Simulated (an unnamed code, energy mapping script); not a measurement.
## LiTiS2 in the alpha-NaFeO2 structure: exchange couplings from total energies (strain along z -6 %)

Wanted: the magnetic order of LiTiS2 in the alpha-NaFeO2 structure, its couplings and an estimate of its ordering temperature, by PBEsol+U (3.3 eV).

Main program and level: unnamed code; PBEsol with U = 3.3 eV on Ti d, ortho-atomic projectors; plane waves, U on orthogonalised atomic orbitals unless named otherwise, collinear spin, no spin–orbit coupling.

In doubt: warnings of the run leave room for a lower electronic state (step 2), so energies may not be the lowest and differences between runs may mislead.

### 1. Set-up

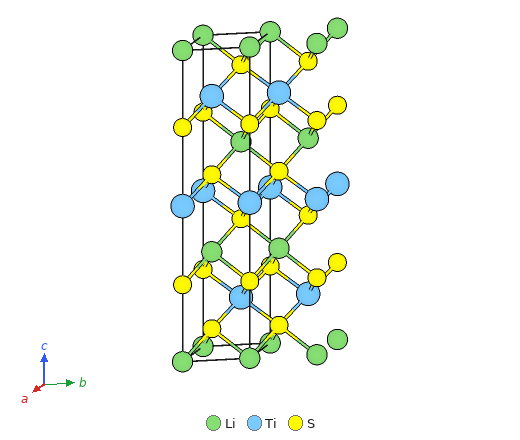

Start, viewed slightly off an axis; lithium green, titanium blue, sulfur yellow. 1×2×1 cells are drawn. This picture shows the conventional cell, with its axes. Bonds to atoms that aren't drawn are left out. Some periodic images of atoms are drawn too.

This cell was built for the study (alpha-NaFeO2 prototype, lattice guessed from radii), not taken from an experiment; the compound need not form in this structure.

The parent cell was relaxed beforehand in the unnamed code under PBE with U = 3.45 eV on Ti d, ortho-atomic projectors, D3(BJ) dispersion, from parallel moments.

This cell differs from the relaxed one by: strain along z -6 %. Atoms follow the cell and are not relaxed.

A Hubbard U penalises fractional filling of the shell. It raises the cost of virtual hops to the neighbours, so couplings that rest on such hops usually weaken.

### 2. A run to fix the orbital filling

A corrected shell can settle in several orbital fillings. One parallel run, with an occupation width a fifth wider than the orders use, therefore is to supply the occupation matrices. All orders start from them.

File input.yaml:

```yaml
crystal:
  lattice:
    - [1.789707633, 1.033288184, 5.5438627859]
    - [-1.789707633, 1.033288184, 5.5438627859]
    - [0.0, -2.066576367, 5.5438627859]
  atoms:
    - { symbol: Li, position: [0.0, 0.0, 0.0] }
    - { symbol: Ti, position: [0.5, 0.5, 0.5], spin: 1.0 }
    - { symbol: S, position: [0.247366643, 0.247366643, 0.247366643] }
    - { symbol: S, position: [0.752633357, 0.752633357, 0.752633357] }
magnetization:
  spin_polarized: true
kpoints:
  mp_grid: { grid: [8, 8, 8] }
hamiltonian:
  xc: pbesol
  hubbard:
    sites: [{ species: Ti, l: d, u_eff: 3.3 }]
    projectors: ortho-atomic
scf:
  occupations: { method: fermi_dirac, width: 0.048 }
output:
  eigenvalues: true
```

Launch:

```
$ dft run input.yaml --threads 4 --pin off --max-ram 8192MiB --backend cpu --events-out ev --progress --plain --runs-dir out
```

Numbers of over 12 decimals in the logs are rounded to 6 here.

The log of the run:

```text
basis.fft_grid_basis auto: the FFT boxes are laid along the combinations [[1, 0, -1], [0, 1, -1], [0, 0, 1]] of the cell's own vectors, 3.579, 3.579 and 5.917 Å long. The dense box has 24×24×40 points. Along the cell's own vectors, as sized, it would have 40×40×40, 2.78 times as many. Of the 12 symmetry operations that the crystal satisfies within crystal.symmetry.tolerance (time reversal apart; of a slab, those that [...]
Engine: dft, aarch64-unknown-linux-gnu
Pseudopotentials: kind: paw
Pseudopotential: Li, paw, valence charge 3, recommended cutoff 420 eV (normal), Li.paw
Pseudopotential: Ti, paw, valence charge 12, recommended cutoff 420 eV (normal), Ti.paw
Pseudopotential: S, paw, valence charge 6, recommended cutoff 420 eV (normal), S.paw
Functional definition: PBEsol
  exchange = pbesol_x
  correlation = pbesol_c
Crystal: 4 atoms, lattice volume = 61.513 Å³
Basis set: ecut = 420 eV, 1177 PW (Γ), FFT grids on a1−a3, a2−a3, a3
Bands: 18, of which v1, the nominal top of the filled ones, is band 14 counted from 1 (13 counted from 0)
Symmetry: 12 space group operations
Space group: R-3m (ITA 166), of the structure as read, at distance tolerance 3.9e-5 Å
Magnetic group: BNS 166.97 (UNI 1327), of the structure as read, at distance tolerance 3.9e-5 Å
k-points: 65 of 512
Non-local potential: Li, projectors of the file, l = 0: 3, l = 1: 2, l = 2: 1
Non-local potential: Ti, projectors of the file, l = 0: 3, l = 1: 2, l = 2: 3, l = 3: 1
Non-local potential: S, projectors of the file, l = 0: 2, l = 1: 2, l = 2: 2
PAW form: soft (Blöchl's): semilocal exchange-correlation on the pseudo side does not see the compensation charge
PAW frozen core: Ti, regenerated for the run's functional, and the local potential with it (the file was generated under x = pbe(κ = 0.804, μ = 0.219515), c = pbe(β = 0.066725))
PAW frozen core: S, regenerated for the run's functional, and the local potential with it (the file was generated under x = pbe(κ = 0.804, μ = 0.219515), c = pbe(β = 0.066725))
PAW one-centre angular grid: Li, 110 points (default); XC on 64 Gauss nodes
PAW one-centre angular grid: Ti, 590 points (default); XC on 64 Gauss nodes
PAW one-centre angular grid: S, 110 points (default); XC on 64 Gauss nodes
Initial density: superposition of atomic densities (chi_scale 0.1, normalization cell, long waves kept (reshape's long-wave potential 0.02 eV rms))
Starting moments: Σ|m| = 1 μB on 1 of 4 sites
Initial wavefunctions: pseudopotential atomic-orbital guess
Functional: x = pbesol(κ = 0.804, μ = 0.123457), c = pbesol(β = 0.046)
iter 1 solved again at ethr=2.01e-3 eV; its pass at ethr=3.10e-3 eV (dr2=5.43e-1 eV) is discarded
[...]
point 1 (+, 4.0e-4 eV away): F - F(close) = -7.069e-4 eV
  point 2 (+, 1.6e-3 eV away): F - F(close) = -2.973e-3 eV
  point 3 (+, 6.4e-3 eV away): F - F(close) = -1.237e-2 eV
  point 4 (+, 2.6e-2 eV away): F - F(close) = -4.540e-2 eV
  point 5 (+, 1.0e-1 eV away): F - F(close) = -1.277e-1 eV
  point 6 (+, 4.1e-1 eV away): F - F(close) = -2.683e-1 eV
  point 7 (+, 1.6e0 eV away): F - F(close) = -2.946e-1 eV
  point 8 (+, 6.6e0 eV away): F - F(close) = -1.034e-1 eV
  point 9 (-, 1.0e-1 eV away): F - F(close) = -4.781e-2 eV
  point 10 (-, 4.1e-1 eV away): F - F(close) = -4.787e-2 eV
  point 11 (-, 1.6e0 eV away): F - F(close) = +9.104e-2 eV
[...]
Starting moments: Σ|m| = 1 μB on 1 of 4 sites; this step starts from the density that it was given
[...]
SCF 2 converged in 8 iterations: F = -4449.759719 eV  dr2 = 1.17e-9
The result is that of the SCF that stage 1 started: 0.33 eV lower in free energy than the state whose close was followed first; 19 iterations were spent on what was left
Symmetry: 4 space group operations
k-points: 150 of 512
[...]
an SCF along what the orbitals of the run's state read of its open shells (or to have them read: on a GPU, or by another smearing), with 8 of the crystal's symmetry operations given up (150 k-points in place of 65), reached no lower state that the run goes on to. This is no proof of a minimum
SCF converged after 8 iterations
Magnetization: 1.0000 μB (14.0000 up, 13.0000 down)
Absolute magnetization: 1.1397 μB (∫|ρ↑−ρ↓|, with the PAW one-centre terms)
Spin contamination: 0.0091 ħ² per cell (⟨S²⟩ above its minimum at these occupations)
Per-site moments (μB) at R_I (Å): [(-0.00364251, 1.036595), (0.814203, 1.016472), (-0.017568, 1.016472), (-0.017568, 1.016472)]
Free energy (F): -4449.759719 eV
Harris-Foulkes:  -4449.759719 eV  (|F-HF|=1.31e-10)
Internal energy: -4449.759718 eV  (E = F + TS)
E sigma→0 (E₀):  -4449.759719 eV
Entropy (-TS):   -0.000000 eV (-0.000 meV/atom)
Fermi energy:    9.318556 eV
--- Per-component energies (eV) ---
  E_band       = -261.983025
  E_kinetic    = 512.535607
  E_local      = -1452.705917  (includes V_loc(G=0)·N_el)
  E_nonlocal   = 33.308017
  E_hartree    = 575.324528
  E_xc         = -302.923276
  E_vxc        = -314.426024  (∫ρ·V_xc dr)
  E_hubbard    = 2.163355  (on-site DFT+U / exact-exchange correction)
  E_vhub       = 0.011587  (the Hubbard potential's part of the band-sum identity)
  E_paw        = -2210.297070  (= ΣΔE_a)
  E_vpaw       = -191.356771  (= ΣTr[D̂ρ^β])
  E_aug_tail   = 0.000150  (compensation charges beyond the density's cutoff)
  E_ewald      = -1607.428395
  E_core_change = 0.263283  (= ΣΔE_core)
  E_smearing   = -0.000000  (= −TS)
  E_closure    = 0.000000  (closes the sum)
  Σ components = -4449.759719   (vs F -4449.759719, Δ=0.00e0)
--- Band table (eV; the first three rows and the last of 130) ---
  k-point 0 ↑: bands = [... 10 lower, 7.9180, 7.9180, 8.1353, 8.2677, 9.9277, 9.9277, 11.8777, 11.8777]
  k-point 1 ↑: bands = [... 10 lower, 6.9446, 7.5545, 8.1157, 8.2682, 10.1266, 10.2742, 11.2546, 11.6631]
  k-point 2 ↑: bands = [... 10 lower, 5.5690, 7.0030, 7.2907, 8.1512, 10.3691, 10.5932, 11.4358, 11.5369]
  k-point 64 ↓: bands = [... 10 lower, 5.8802, 7.6828, 7.6828, 10.5273, 10.5273, 11.7720, 12.2613, 12.2613]
Occupation matrices written to <dir>
```

The job ended after 28 s (4 threads of Arm Neoverse V1, shared host; peak memory 1 GiB; 1.8 min of CPU time).

Reading the cycles: dr2 is the Hartree energy of the density residual (eV), the measure of convergence; HF is the Harris–Foulkes estimate of the energy, which meets the free energy F at convergence.

Read from the output:

* final state: ferromagnetic
* electrons in the corrected shells: 2.615 e
* largest moment: 0.814 μB

### 3. Order 1: parallel, cell A of 8 atoms

The parallel order is the zero of energy for this cell and mesh.

File input.yaml:

```yaml
crystal:
  lattice:
    - [-1.789707633, 3.099864551, 0.0]
    - [-5.369122899, -3.099864551, 0.0]
    - [1.789707633, 1.033288184, 5.5438627859]
  atoms:
    - { symbol: Li, position: [0.5, 0.5, 0.0] }
    - { symbol: Li, position: [0.0, 0.0, 0.0] }
    - { symbol: Ti, position: [0.5, 0.0, 0.5], spin: 1.0 }
    - { symbol: Ti, position: [0.0, 0.5, 0.5], spin: 1.0 }
    - { symbol: S, position: [0.5, 0.747366643, 0.742099929] }
    - { symbol: S, position: [0.0, 0.247366643, 0.742099929] }
    - { symbol: S, position: [0.5, 0.252633357, 0.257900071] }
    - { symbol: S, position: [0.0, 0.752633357, 0.257900071] }
magnetization:
  spin_polarized: true
kpoints:
  mp_grid: { grid: [7, 5, 5] }
hamiltonian:
  xc: pbesol
  hubbard:
    sites:
      - { species: Ti, l: d, u_eff: 3.3 }
      - { site: 2, l: d, u_eff: 3.3, starting_ns: [{ spin: up, occupation_matrix: ti2_major }, { spin: down, occupation_matrix: ti2_minor }] }
      - { site: 3, l: d, u_eff: 3.3, starting_ns: [{ spin: up, occupation_matrix: ti2_major }, { spin: down, occupation_matrix: ti2_minor }] }
    projectors: ortho-atomic
    occupation_matrices:
      ti2_major:
        matrix:
          - [0.954, 0.0, 0.0, 0.0, 0.0]
          - [0.0, 0.243, 0.0, 0.0, -0.094]
          - [0.0, 0.0, 0.243, -0.094, 0.0]
          - [0.0, 0.0, -0.094, 0.193, 0.0]
          - [0.0, -0.094, 0.0, 0.0, 0.193]
      ti2_minor:
        matrix:
          - [0.068, 0.0, 0.0, 0.0, 0.0]
          - [0.0, 0.195, 0.0, 0.0, -0.089]
          - [0.0, 0.0, 0.195, -0.089, 0.0]
          - [0.0, 0.0, -0.089, 0.166, 0.0]
          - [0.0, -0.089, 0.0, 0.0, 0.166]
scf:
  occupations: { method: fermi_dirac, width: 0.04 }
output:
  eigenvalues: true
```

The log of the run:

```text
[...]
Crystal: 8 atoms, lattice volume = 123.026 Å³
Basis set: ecut = 420 eV, 2391 PW (Γ)
Bands: 36, of which v1, the nominal top of the filled ones, is band 27 counted from 1 (26 counted from 0)
Symmetry: 8 space group operations
[...]
k-points: 52 of 175
[...]
Starting moments: Σ|m| = 2 μB on 2 of 8 sites
[...]
SCF iter   1: F=—  HF=-8899.494538 eV  |F-HF|=—  |Δ(HF+E_count)|=         —  Δρ=3.48e-2 (↑3.48e-2 ↓2.02e-2)  dr2=1.89e0  dr2_m=3.60e-1  M=2.000 μB ∫|m|=2.284 μB  β_m=1.00  ethr=3.10e-3  ⟨swp⟩=7.1  Hψ=16842  notcnv=0
[...]
spin=Collinear: Resta preconditioning applied to the charge; magnetization (m = ρ↑ − ρ↓) channel mixes plain (no charge-response kernel on spin).
SCF iter   2: F=—  HF=-8899.533286 eV  |F-HF|=—  |Δ(HF+E_count)|=   3.87e-2  Δρ=1.70e-2 (↑1.70e-2 ↓1.26e-2)  dr2=6.17e-1  dr2_m=1.59e-2  M=2.000 μB ∫|m|=2.315 μB  β_m=1.00  ethr=3.10e-3  ⟨swp⟩=2.2  Hψ=6306  notcnv=0  defer=254
[...]
SCF iter  15: F=—  HF=-8899.519321 eV  |F-HF|=—  |Δ(HF+E_count)|=   2.09e-5  Δρ=4.97e-5 (↑4.97e-5 ↓4.68e-5)  dr2=1.58e-8  dr2_m=2.62e-6  M=2.000 μB ∫|m|=2.284 μB  β_m=0.30  ethr=2.60e-12  ⟨swp⟩=5.3  Hψ=13848  notcnv=0
[...]
spin-set hold released at iteration 15 (site moments' squared step at or under half its running peak, from the soft ceiling on): the magnetisation degrees of freedom join the quasi-Newton model from the next iteration; the mixer history was flushed
SCF iter  16: F=—  HF=-8899.519333 eV  |F-HF|=—  |Δ(HF+E_count)|=   1.14e-5  Δρ=4.29e-5 (↑4.29e-5 ↓3.89e-5)  dr2=3.16e-8  dr2_m=1.88e-6  M=2.000 μB ∫|m|=2.284 μB  β_m=0.65  ethr=2.60e-12  ⟨swp⟩=5.0  Hψ=13380  notcnv=0
[...]
SCF iter  19: F=-8899.519348 eV  HF=-8899.519348 eV  |F-HF|=2.57e-9  |Δ(HF+E_count)|=   3.74e-8  Δρ=2.78e-6 (↑2.78e-6 ↓1.04e-6)  dr2=1.36e-8  dr2_m=1.69e-9  M=2.000 μB ∫|m|=2.280 μB  ethr=2.60e-12  ⟨swp⟩=1.0  Hψ=11241  notcnv=0
SCF 1 converged in 19 iterations: F = -8899.519348 eV  dr2 = 1.36e-8
[...]
SCF converged after 19 iterations
Magnetization: 2.0000 μB (28.0000 up, 26.0000 down)
Absolute magnetization: 2.2795 μB (∫|ρ↑−ρ↓|, with the PAW one-centre terms)
[...]
Per-site moments (μB) at R_I (Å): [(-0.00364215, 1.036595), (-0.00364215, 1.036595), (0.814158, 1.016472), (0.814158, 1.016472), (-0.017538, 1.016472), (-0.017538, 1.016472), (-0.017538, 1.016472), (-0.017538, 1.016472)]
Free energy (F): -8899.519348 eV
[...]
Internal energy: -8899.519348 eV  (E = F + TS)
E sigma→0 (E₀):  -8899.519348 eV
Entropy (-TS):   -0.000000 eV (-0.000 meV/atom)
Fermi energy:    9.320766 eV
[...]
--- Specified on-site occupations, and those of the state reported ---
  electrons in the specified blocks: 5.2320 specified, 5.2305 found
  site 3 (l=d) ↓: largest change of an orbital's occupation 0.0006; electrons 0.7900 specified, 0.7905 found; spectral distance 0.0011
[...]
site 2 (l=d) ↑: largest change of an orbital's occupation 0.0005; electrons 1.8260 specified, 1.8248 found; spectral distance 0.0007
[...]
--- Band table (eV; the first three rows and the last of 104) ---
  k-point 0 ↑: bands = [... 23 lower, 7.6628, 7.9179, 7.9181, 8.1351, 8.2677, 9.9275, 9.9280, 10.0904, ... 5 higher]
  k-point 1 ↑: bands = [... 23 lower, 7.2919, 7.7249, 7.8401, 7.8403, 8.5096, 9.9378, 9.9384, 10.1727, ... 5 higher]
  k-point 2 ↑: bands = [... 23 lower, 6.5625, 7.7175, 7.7177, 7.8205, 8.4887, 9.9379, 9.9384, 10.3002, ... 5 higher]
  k-point 51 ↓: bands = [... 23 lower, 6.4161, 6.5730, 6.6352, 10.4020, 10.4113, 11.0942, 11.1691, 11.9695, ... 5 higher]
Occupation matrices written to <dir>
```

Wall time 20 s (4 threads); peak memory 0.73 GiB; 75 s of CPU time.

Spin moment in the sphere by atom:

| atom | spin moment in the sphere (μB) |
| --- | --- |
| Li1 | -0.004 |
| Li2 | -0.004 |
| Ti3 | 0.814 |
| Ti4 | 0.814 |
| S5 | -0.018 |
| S6 | -0.018 |
| S7 | -0.018 |
| S8 | -0.018 |

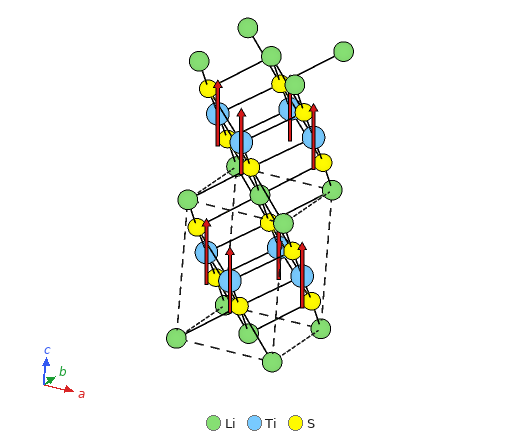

Spin moment in the sphere as arrows, the longest 0.814 μB. Up and down stand for the sign. Arrows give size and sign along the axis of quantisation, drawn up and down the page. 1×1×2 cells are drawn. Some periodic images of atoms are drawn too.

The run ends ferromagnetic.

### 4. Compensated +− start in cell A (8 atoms)

This order reverses 4 of the 6 neighbours at 3.58 Å, 4 of the 6 neighbours at 5.92 Å and 4 of the 6 neighbours at 6.20 Å, counted for an average magnetic atom.

input.yaml, as its differences from that of step 3:

```diff
@@ -9,3 +9,3 @@
     - { symbol: Ti, position: [0.5, 0.0, 0.5], spin: 1.0 }
-    - { symbol: Ti, position: [0.0, 0.5, 0.5], spin: 1.0 }
+    - { symbol: Ti, position: [0.0, 0.5, 0.5], spin: -1.0 }
     - { symbol: S, position: [0.5, 0.747366643, 0.742099929] }
@@ -24,3 +24,3 @@
       - { site: 2, l: d, u_eff: 3.3, starting_ns: [{ spin: up, occupation_matrix: ti2_major }, { spin: down, occupation_matrix: ti2_minor }] }
-      - { site: 3, l: d, u_eff: 3.3, starting_ns: [{ spin: up, occupation_matrix: ti2_major }, { spin: down, occupation_matrix: ti2_minor }] }
+      - { site: 3, l: d, u_eff: 3.3, starting_ns: [{ spin: up, occupation_matrix: ti2_minor }, { spin: down, occupation_matrix: ti2_major }] }
     projectors: ortho-atomic
```

The log of the run:

```text
[...]
Crystal: 8 atoms, lattice volume = 123.026 Å³
Basis set: ecut = 420 eV, 2391 PW (Γ)
Bands: 36, of which v1, the nominal top of the filled ones, is band 27 counted from 1 (26 counted from 0)
Symmetry: 4 space group operations
[...]
k-points: 52 of 175
[...]
Starting moments: Σ|m| = 2 μB on 2 of 8 sites
Starting magnetic order: antiferromagnet; a translation exchanges its spin sublattices: spin-degenerate at every k-point
[...]
the translation (0.5, 0.5, 0) carries every atom to within crystal.symmetry.tolerance of an atom of its element with the starting moment reversed, but both spin channels are solved: the dense FFT box has an odd point count along it
SCF iter   1: F=—  HF=-8899.469805 eV  |F-HF|=—  |Δ(HF+E_count)|=         —  Δρ=2.87e-2 (↑2.87e-2 ↓2.87e-2)  dr2=1.91e0  dr2_m=3.67e-1  M=-0.000 μB ∫|m|=2.146 μB  β_m=1.00  ethr=3.10e-3  ⟨swp⟩=7.1  Hψ=16978  notcnv=0
[...]
SCF iter  32: F=-8899.511015 eV  HF=-8899.511015 eV  |F-HF|=1.03e-8  |Δ(HF+E_count)|=   9.61e-8  Δρ=1.97e-6 (↑1.97e-6 ↓1.97e-6)  dr2=3.23e-9  dr2_m=2.51e-9  M=0.000 μB ∫|m|=2.132 μB  ethr=1.17e-10  ⟨swp⟩=1.5  Hψ=10980  notcnv=0
SCF 1 converged in 32 iterations: F = -8899.511015 eV  dr2 = 3.23e-9
[...]
SCF converged after 32 iterations
Magnetization: 0.0000 μB (27.0000 up, 27.0000 down)
Absolute magnetization: 2.1286 μB (∫|ρ↑−ρ↓|, with the PAW one-centre terms)
[...]
Per-site moments (μB) at R_I (Å): [(-0.00321533, 1.036595), (0.00321512, 1.036595), (0.789527, 1.016472), (-0.789526, 1.016472), (-6.245033539044269e-5, 1.016472), (6.247238471680391e-5, 1.016472), (-6.245033539041668e-5, 1.016472), (6.24723847168417e-5, 1.016472)]
Free energy (F): -8899.511015 eV
[...]
Internal energy: -8899.511015 eV  (E = F + TS)
E sigma→0 (E₀):  -8899.511015 eV
Fermi energy:    9.089053 eV
[...]
--- Specified on-site occupations, and those of the state reported ---
  electrons in the specified blocks: 5.2320 specified, 5.2269 found
[...]
--- Band table (eV; the first three rows and the last of 104) ---
  k-point 0 ↑: bands = [... 23 lower, 7.7425, 7.9014, 7.9200, 8.2757, 10.0843, 10.1852, 10.3954, 10.9310, ... 5 higher]
  k-point 1 ↑: bands = [... 23 lower, 7.3780, 7.8239, 7.8432, 8.0856, 10.1310, 10.2017, 10.4949, 10.8911, ... 5 higher]
  k-point 2 ↑: bands = [... 23 lower, 6.5871, 7.7029, 7.7210, 8.0954, 10.1500, 10.2117, 10.6474, 10.8117, ... 5 higher]
  k-point 51 ↓: bands = [... 23 lower, 6.3684, 6.4976, 6.6118, 7.9256, 10.0854, 10.3316, 10.8255, 10.9736, ... 5 higher]
Occupation matrices written to <dir>
```

Run time: 30 s. Hardware: 4 threads; peak memory 0.75 GiB; 1.9 min of CPU time.

Spin moment in the sphere by atom:

| atom | spin moment in the sphere (μB) |
| --- | --- |
| Li1 | -0.003 |
| Li2 | 0.003 |
| Ti3 | 0.790 |
| Ti4 | -0.790 |
| S5 | 0.000 |
| S6 | 0.000 |
| S7 | 0.000 |
| S8 | 0.000 |

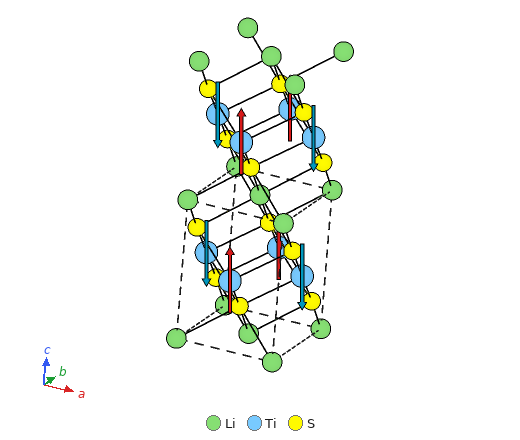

Spin moment in the sphere as arrows, the longest 0.790 μB. Up and down stand for the sign. Arrows give size and sign along the axis of quantisation, drawn up and down the page. The two directions have two colours. 1×1×2 cells are drawn. Some periodic images of atoms are drawn too.

The run ends antiferromagnetic, 4.17 meV a magnetic atom above the parallel order of its cell.

(Part 1 of 3 ends here.)

[Logs and program files are shortened in this print: banners, set-up blocks, solver, clock and traceback lines can be left out without a mark of their own.]

[Logs are printed without paths, hosts, clocks, repeated set-up lines and the standing remarks that a program may print on its own settings, such as how far it seeks lower states.]

[Hosts, paths, dates, database ids (printed as entryN), source tags and the programs' standing remarks are cut or masked in the printed files.]

[Where a cell is said to come from a database of computed structures, the database is the Materials Project.]
